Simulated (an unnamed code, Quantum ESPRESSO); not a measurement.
# O on fcc sites of Ti(0001): the work function of the upper face at a withheld member of a series

How the rows were computed: Quantum ESPRESSO 7.5, PBE, GBRV ultrasoft. Slabs of 3 layers, covered on the upper face; adsorbates and the top layer relax in a periodic cell, the rest is held (the clean slab relaxes both outer layers); a run under open boundaries (ESM, bc1) gives both vacuum levels. Cells of one to 9 surface sites carry the coverages, on meshes of like density; cold smearing of 0.02 Ry. The slabs take the lattice constants of the bulk relaxed by the same program. The series steps the coverage.

| coverage | work function of the upper face (eV) |
| --- | --- |
| 0 ML | 4.423 |
| 0.1111 ML | 4.313 |
| 0.1667 ML | 4.270 |
| 0.25 ML | 4.245 |
| 0.3333 ML | 4.064 |
| 0.5 ML | 4.471 |
| 0.6667 ML | 4.602 |
| 0.75 ML | 4.550 |

To predict: What is the work function of the upper face at 1 ML?

**Fit.** The rows at 0.6667 ML and 0.75 ML give a slope of (4.550 − (4.602))/(0.75 − (0.6667)) = −0.6242, so a straight line gives 4.394 eV. A parabola through these and the row at 0.5 ML gives 3.924 eV.

What the calculation gave: 5.008 eV. The line misses by −0.614 and the parabola by −1.084 eV. The line does better here.

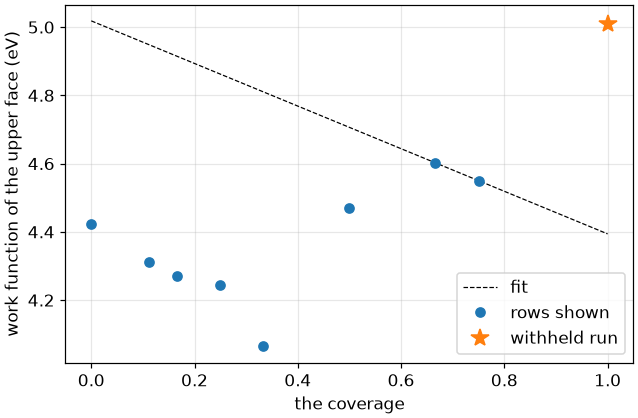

The rows shown, the fit and the withheld run.

Caveats: Thin slabs, one site and one ordered pattern a coverage; no reconstruction or subsurface sites; meshes differ a little between cells.

Measured cost of this study's runs, whether or not they are used above (Quantum ESPRESSO's pw.x, PBE, 3 to 28 atoms, k-mesh 3×3×1 to 9×9×1, cutoff 40 Ry), all on 16 MPI ranks of Arm Neoverse V2, shared host:

| run | runs | wall time |
| --- | --- | --- |
| relaxation of atoms | 9 | 22 s to 39 min each |
| SCF | 9 | 8.8 s to 9.1 min each |
